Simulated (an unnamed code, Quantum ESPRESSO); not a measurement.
# SbAu (Pm-3m): faulty phonon inputs

Aim: a sound run on SbAu (Pm-3m), then inputs with one fault each.

Method: DFT PBE, scalar-relativistic, plane waves, SPMS norm-conserving pseudopotentials, in Quantum ESPRESSO 7.5.

The structure was built from a prototype and need not be the compound's stable phase.

## (1) The starting structure

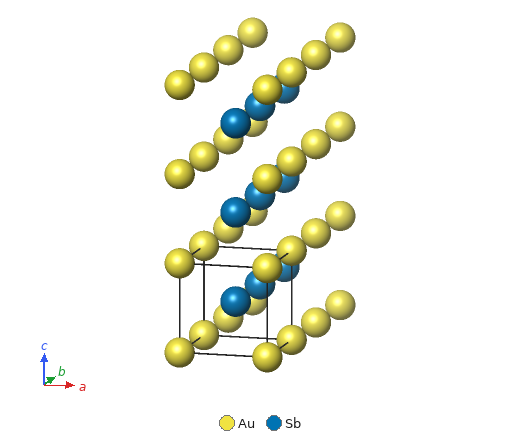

Start, viewed slightly off an axis; gold yellow, antimony blue. 1×3×3 cells are drawn. Some periodic images of atoms are drawn too.

## (2) Self-consistent run for the response

The response is built on this ground state, so it is converged far tighter than an energy would need. Occupations are smeared.

The input, scf.in:

```
 &control
    calculation='scf',
    prefix='x',
    outdir='./tmp',
    pseudo_dir='./pseudo',
    tprnfor=.true.,
    tstress=.true.,
 /
 &system
    ibrav=0,
    nat=2,
    ntyp=2,
    ecutwfc=60.0,
    occupations='smearing',
    smearing='mv',
    degauss=0.02,
 /
 &electrons
    conv_thr=1.0d-12,
    mixing_beta=0.7,
    electron_maxstep=100,
 /
ATOMIC_SPECIES
 Au    196.9666  Au.upf
 Sb    121.7600  Sb.upf
CELL_PARAMETERS angstrom
     3.552616137    0.000000000    0.000000000
     0.000000000    3.552616137    0.000000000
     0.000000000    0.000000000    3.552616137
ATOMIC_POSITIONS crystal
 Au     0.000000000   0.000000000   0.000000000
 Sb     0.500000000   0.500000000   0.500000000
K_POINTS automatic
 10 10 10 0 0 0
```

Run with:

```bash
> OMP_NUM_THREADS=1 mpirun -n 4 pw.x -nk 4 -in scf.in > scf.out
```

Output:

```text
[banners, grids, parts of the stress and lines that vanish by symmetry left out]
Program PWSCF v.7.5
     Message from routine setup:
     using ibrav=0 with symmetry is DISCOURAGED, use correct ibrav instead
[...]
kinetic-energy cutoff     =      60.0000  Ry
     charge density cutoff     =     240.0000  Ry
     scf convergence threshold =      1.0E-12
[...]
Exchange-correlation= PBE
                           (   1   4   3   4   0   0   0)
[...]
48 Sym. Ops., with inversion, found
[...]
number of k points=    56  Marzari-Vanderbilt smearing, width (Ry)=  0.0200
[...]
End of self-consistent calculation
[...]
the Fermi energy is    15.8465 ev
!    total energy              =    -459.27142246 Ry
[...]
convergence has been achieved in  10 iterations
[...]
atom    1 type  1   force =     0.00000000    0.00000000    0.00000000
     atom    2 type  2   force =     0.00000000    0.00000000    0.00000000
     Total force =     0.000000     Total SCF correction =     0.000000
[...]
total   stress  (Ry/bohr**3)                   (kbar)     P=        0.10
[...]
XML data file, charge density, pseudopotentials, collected wavefunctions

   JOB DONE.
```

Elapsed: 13 s, on 4 MPI ranks of Arm Neoverse V1, shared host.

Numbers from this step:

```
volume per atom   : 22.42 Å³
pressure          : 0.01 GPa
gap on the k-mesh : 0 eV
```

The cell stands at 0.01 GPa, close enough for phonons.

## (3) Linear response on the mesh

Linear response treats each wavevector in the unit cell, with no supercell; the 2×2×2 mesh fixes the range of the force constants to be had.

The input, ph.in:

```
phonons
 &inputph
    prefix='x',
    outdir='./tmp',
    fildyn='x.dyn',
    tr2_ph=1.0d-18,
    alpha_mix(1)=0.4,
    nmix_ph=8,
    ldisp=.true.,
    nq1=2,
    nq2=2,
    nq3=2,
 /
```

Run with:

```bash
> OMP_NUM_THREADS=1 mpirun -n 4 ph.x -nk 4 -in ph.in > ph.out
```

Output:

```text
[banners, grids, parts of the stress and lines that vanish by symmetry left out]
[banner, memory and clock lines left out]
Program PHONON v.7.5

     ./tmp/x.save/

     IMPORTANT: XC functional enforced from input :
     Exchange-correlation= PBE
                           (   1   4   3   4   0   0   0)
     Any further DFT definition will be discarded
     Please, verify this is what you really want

     G-vector sticks info

     Reading collected, re-writing distributed wavefunctions in ./tmp/

     Dynamical matrices for ( 2, 2, 2)  uniform grid of q-points
     (   4 q-points):
       N         xq(1)         xq(2)         xq(3)
       1   0.000000000   0.000000000   0.000000000
       2   0.000000000   0.000000000  -0.500000000
       3   0.000000000  -0.500000000  -0.500000000
       4  -0.500000000  -0.500000000  -0.500000000

     Number and degeneracy of irreps per q-point
       N         xq(1)         xq(2)         xq(3)   N irreps
       1   0.000000000   0.000000000   0.000000000       2
        3   3
       2   0.000000000   0.000000000  -0.500000000       4
        1   2   1   2
       3   0.000000000  -0.500000000  -0.500000000       4
        1   1   2   2
       4  -0.500000000  -0.500000000  -0.500000000       2
        3   3

     Calculation of q =    0.0000000   0.0000000   0.0000000

     phonons

     bravais-lattice index     =            0
     lattice parameter (alat)  =       6.7135  a.u.
     unit-cell volume          =     302.5809 (a.u.)^3
     number of atoms/cell      =            2
     number of atomic types    =            2
     kinetic-energy cut-off    =      60.0000  Ry
     charge density cut-off    =     240.0000  Ry
     convergence threshold     =      1.0E-18
     beta                      =       0.4000
     number of iterations used =            8
     Exchange-correlation= PBE
                           (   1   4   3   4   0   0   0)

     celldm(1)=    6.71347  celldm(2)=    0.00000  celldm(3)=    0.00000
     celldm(4)=    0.00000  celldm(5)=    0.00000  celldm(6)=    0.00000

     crystal axes: (cart. coord. in units of alat)
               a(1) = (  1.0000  0.0000  0.0000 )
               a(2) = (  0.0000  1.0000  0.0000 )
               a(3) = (  0.0000  0.0000  1.0000 )

     reciprocal axes: (cart. coord. in units 2 pi/alat)
               b(1) = (  1.0000  0.0000  0.0000 )
               b(2) = (  0.0000  1.0000  0.0000 )
               b(3) = (  0.0000  0.0000  1.0000 )

     Atoms inside the unit cell:

     Cartesian axes

     site n.  atom      mass           positions (alat units)
        1  Au    196.9666   tau(    1) = (    0.00000    0.00000    0.00000  )
        2  Sb    121.7600   tau(    2) = (    0.50000    0.50000    0.50000  )

     Computing dynamical matrix for
                    q = (   0.0000000   0.0000000   0.0000000 )

     49 Sym.Ops. (with q -> -q+G )

     G cutoff =  273.9970  (  18949 G-vectors)     FFT grid: ( 36, 36, 36)

     number of k points=    56  Marzari-Vanderbilt smearing, width (Ry)=  0.0200

     PseudoPot. # 1 for Au read from file:
     ./pseudo/Au.upf
     Pseudo is Norm-conserving + core correction, Zval = 19.0
     Using radial grid of 1358 points,  7 beta functions with:
                l(1) =   0
                l(2) =   0
                l(3) =   1
                l(4) =   1
                l(5) =   2
                l(6) =   2
                l(7) =   3

     PseudoPot. # 2 for Sb read from file:
     ./pseudo/Sb.upf
     Pseudo is Norm-conserving + core correction, Zval = 15.0
     Using radial grid of 1434 points,  8 beta functions with:
                l(1) =   0
                l(2) =   0
                l(3) =   1
                l(4) =   1
                l(5) =   2
                l(6) =   2
                l(7) =   3
                l(8) =   3

     Mode symmetry, O_h (m-3m)  point group:

     Atomic displacements:
     There are    2 irreducible representations

     Representation     1      3 modes -  To be done

     Representation     2      3 modes -  To be done

     Alpha used in Ewald sum =   2.2000

     Representation #   1 modes #   1   2   3

     Self-consistent Calculation
      iter #   1   av.it.:   7.6
      thresh= 1.000E-02 alpha_mix =  0.400 |ddv_scf|^2 =  6.774E-06
      iter #   2   av.it.:  12.0
      thresh= 2.603E-04 alpha_mix =  0.400 |ddv_scf|^2 =  6.661E-08
      iter #   3   av.it.:  12.4
      thresh= 2.581E-05 alpha_mix =  0.400 |ddv_scf|^2 =  8.232E-09
      iter #   4   av.it.:  12.5
      thresh= 9.073E-06 alpha_mix =  0.400 |ddv_scf|^2 =  6.846E-10
      iter #   5   av.it.:  12.7
      thresh= 2.616E-06 alpha_mix =  0.400 |ddv_scf|^2 =  4.724E-11
      iter #   6   av.it.:  12.4
      thresh= 6.873E-07 alpha_mix =  0.400 |ddv_scf|^2 =  6.284E-13
      iter #   7   av.it.:  12.3
      thresh= 7.927E-08 alpha_mix =  0.400 |ddv_scf|^2 =  9.803E-14
      iter #   8   av.it.:  12.8
      thresh= 3.131E-08 alpha_mix =  0.400 |ddv_scf|^2 =  1.693E-15
      iter #   9   av.it.:  13.1
      thresh= 4.115E-09 alpha_mix =  0.400 |ddv_scf|^2 =  1.259E-17
      iter #  10   av.it.:  11.8
      thresh= 3.548E-10 alpha_mix =  0.400 |ddv_scf|^2 =  2.765E-18
      iter #  11   av.it.:  12.7
      thresh= 1.663E-10 alpha_mix =  0.400 |ddv_scf|^2 =  1.660E-20

     End of self-consistent calculation

     Convergence has been achieved

     Representation #   2 modes #   4   5   6

     Self-consistent Calculation
      iter #   1   av.it.:   8.1
      thresh= 1.000E-02 alpha_mix =  0.400 |ddv_scf|^2 =  1.246E-05
      iter #   2   av.it.:  12.1
      thresh= 3.530E-04 alpha_mix =  0.400 |ddv_scf|^2 =  1.558E-07
      iter #   3   av.it.:  12.6
      thresh= 3.947E-05 alpha_mix =  0.400 |ddv_scf|^2 =  6.688E-09
[...]
End of self-consistent calculation

     Convergence has been achieved

     Number of q in the star =    1
     List of q in the star:
          1   0.000000000   0.000000000   0.000000000

     Diagonalizing the dynamical matrix

     q = (    0.000000000   0.000000000   0.000000000 )

 **************************************************************************
     freq (    1) =      -0.004678 [THz] =      -0.156027 [cm-1]
     freq (    2) =      -0.004678 [THz] =      -0.156027 [cm-1]
     freq (    3) =      -0.004678 [THz] =      -0.156027 [cm-1]
     freq (    4) =       1.633531 [THz] =      54.488718 [cm-1]
     freq (    5) =       1.633531 [THz] =      54.488718 [cm-1]
     freq (    6) =       1.633531 [THz] =      54.488718 [cm-1]
 **************************************************************************

     Mode symmetry, O_h (m-3m)  point group:

     freq (   1-   3) =         -0.2  [cm-1]   --> T_1u G_15  G_4- I
     freq (   4-   6) =         54.5  [cm-1]   --> T_1u G_15  G_4- I

     Calculation of q =    0.0000000   0.0000000  -0.5000000
     [... set-up and bands at k+q left out ...]

     Mode symmetry, D_4h(4/mmm) point group:

     Atomic displacements:
     There are    4 irreducible representations

     Representation     1      1 modes -  To be done

     Representation     2      2 modes -  To be done

     Representation     3      1 modes -  To be done

     Representation     4      2 modes -  To be done

     Message from routine init_vloc:
     Interpolation table for Vloc re-allocated

     Alpha used in Ewald sum =   2.2000

     Representation #   1 mode #   1

     Self-consistent Calculation

[...]
End of self-consistent calculation

     Convergence has been achieved

     Representation #   2 modes #   2   3

     Self-consistent Calculation

[...]
End of self-consistent calculation

     Convergence has been achieved

     Representation #   3 mode #   4

     Self-consistent Calculation

[...]
End of self-consistent calculation

     Convergence has been achieved

     Representation #   4 modes #   5   6

     Self-consistent Calculation

[...]
End of self-consistent calculation

     Convergence has been achieved

     Number of q in the star =    3
     List of q in the star:
          1   0.000000000   0.000000000  -0.500000000
          2   0.000000000  -0.500000000   0.000000000
          3  -0.500000000   0.000000000   0.000000000

     Diagonalizing the dynamical matrix

     q = (    0.000000000   0.000000000  -0.500000000 )

 **************************************************************************
     freq (    1) =      -1.034567 [THz] =     -34.509433 [cm-1]
     freq (    2) =      -1.034567 [THz] =     -34.509433 [cm-1]
     freq (    3) =       1.400181 [THz] =      46.705010 [cm-1]
     freq (    4) =       1.400181 [THz] =      46.705010 [cm-1]
     freq (    5) =       1.777433 [THz] =      59.288794 [cm-1]
     freq (    6) =       3.227207 [THz] =     107.648030 [cm-1]
 **************************************************************************

     Mode symmetry, D_4h(4/mmm) point group:

     freq (   1-   2) =        -34.5  [cm-1]   --> E_g  X_5  M_5
     freq (   3-   4) =         46.7  [cm-1]   --> E_u  X_5' M_5'
     freq (   5-   5) =         59.3  [cm-1]   --> A_2u X_4' M_4'
     freq (   6-   6) =        107.6  [cm-1]   --> A_1g X_1  M_1

     Calculation of q =    0.0000000  -0.5000000  -0.5000000
     [... set-up and bands at k+q left out ...]

     Mode symmetry, D_4h(4/mmm) point group:

     Atomic displacements:
     There are    4 irreducible representations

     Representation     1      1 modes -  To be done

     Representation     2      1 modes -  To be done

     Representation     3      2 modes -  To be done

     Representation     4      2 modes -  To be done

     Alpha used in Ewald sum =   2.2000

     Representation #   1 mode #   1

     Self-consistent Calculation

[...]
End of self-consistent calculation

     Convergence has been achieved

     Representation #   2 mode #   2

     Self-consistent Calculation

[...]
End of self-consistent calculation

     Convergence has been achieved

     Representation #   3 modes #   3   4

     Self-consistent Calculation

[...]
End of self-consistent calculation

     Convergence has been achieved

     Representation #   4 modes #   5   6

     Self-consistent Calculation

[...]
End of self-consistent calculation

     Convergence has been achieved

     Number of q in the star =    3
     List of q in the star:
          1   0.000000000  -0.500000000  -0.500000000
          2  -0.500000000  -0.500000000   0.000000000
          3  -0.500000000   0.000000000  -0.500000000

     Diagonalizing the dynamical matrix

     q = (    0.000000000  -0.500000000  -0.500000000 )

 **************************************************************************
     freq (    1) =      -0.503732 [THz] =     -16.802682 [cm-1]
     freq (    2) =      -0.276942 [THz] =      -9.237789 [cm-1]
     freq (    3) =       0.545790 [THz] =      18.205589 [cm-1]
     freq (    4) =       0.545790 [THz] =      18.205589 [cm-1]
     freq (    5) =       2.714510 [THz] =      90.546304 [cm-1]
     freq (    6) =       2.714510 [THz] =      90.546304 [cm-1]
 **************************************************************************

     Mode symmetry, D_4h(4/mmm) point group:

     freq (   1-   1) =        -16.8  [cm-1]   --> B_1u X_2' M_2'
     freq (   2-   2) =         -9.2  [cm-1]   --> A_2u X_4' M_4'
     freq (   3-   4) =         18.2  [cm-1]   --> E_u  X_5' M_5'
     freq (   5-   6) =         90.5  [cm-1]   --> E_u  X_5' M_5'

     Calculation of q =   -0.5000000  -0.5000000  -0.5000000
     [... set-up and bands at k+q left out ...]

     Mode symmetry, O_h (m-3m)  point group:

     Atomic displacements:
     There are    2 irreducible representations

     Representation     1      3 modes -  To be done

     Representation     2      3 modes -  To be done

     Alpha used in Ewald sum =   2.2000

     Representation #   1 modes #   1   2   3

     Self-consistent Calculation

[...]
End of self-consistent calculation

     Convergence has been achieved

     Representation #   2 modes #   4   5   6

     Self-consistent Calculation

[...]
iter #   4   av.it.:  12.7
      thresh= 1.474E-05 alpha_mix =  0.400 |ddv_scf|^2 =  1.525E-10

      iter #   5   av.it.:  13.0
      thresh= 1.235E-06 alpha_mix =  0.400 |ddv_scf|^2 =  5.951E-12

      iter #   6   av.it.:  12.9
      thresh= 2.439E-07 alpha_mix =  0.400 |ddv_scf|^2 =  4.608E-13

      iter #   7   av.it.:  13.0
      thresh= 6.789E-08 alpha_mix =  0.400 |ddv_scf|^2 =  4.228E-15

      iter #   8   av.it.:  12.9
      thresh= 6.502E-09 alpha_mix =  0.400 |ddv_scf|^2 =  2.227E-16

      iter #   9   av.it.:  13.0
      thresh= 1.492E-09 alpha_mix =  0.400 |ddv_scf|^2 =  1.092E-17

      iter #  10   av.it.:  13.1
      thresh= 3.304E-10 alpha_mix =  0.400 |ddv_scf|^2 =  5.151E-20

     End of self-consistent calculation

     Convergence has been achieved

     Number of q in the star =    1
     List of q in the star:
          1  -0.500000000  -0.500000000  -0.500000000

     Diagonalizing the dynamical matrix

     q = (   -0.500000000  -0.500000000  -0.500000000 )

 **************************************************************************
     freq (    1) =      -0.662379 [THz] =     -22.094600 [cm-1]
     freq (    2) =      -0.662379 [THz] =     -22.094600 [cm-1]
     freq (    3) =      -0.662379 [THz] =     -22.094600 [cm-1]
     freq (    4) =       1.836635 [THz] =      61.263565 [cm-1]
     freq (    5) =       1.836635 [THz] =      61.263565 [cm-1]
     freq (    6) =       1.836635 [THz] =      61.263565 [cm-1]
 **************************************************************************

     Mode symmetry, O_h (m-3m)  point group:

     freq (   1-   3) =        -22.1  [cm-1]   --> T_2g G_25' G_5+
     freq (   4-   6) =         61.3  [cm-1]   --> T_1u G_15  G_4-


[key lines of the parts left out:]
the Fermi energy is    15.8465 ev
```

Wall time 25 min (4 MPI ranks).

Numbers from this step:

- largest acoustic frequency at the zone centre before the sum rule: -0.16 cm⁻¹
- highest optical zone-centre mode (no LO-TO term): 54.49 cm⁻¹
- lowest optical zone-centre mode: 54.49 cm⁻¹
- lowest mode on the q mesh (acoustic ones at the zone centre apart): -34.51 cm⁻¹

(Part 1 of 2 ends here.)

[Host names and launcher messages were left out of these logs when they were recorded.]

[Logs are printed without paths, hosts, clocks, repeated set-up lines and the standing remarks that a program may print on its own settings, such as how far it seeks lower states.]

[Hosts, paths, dates, database ids (printed as entryN), source tags and the programs' standing remarks are cut or masked in the printed files.]
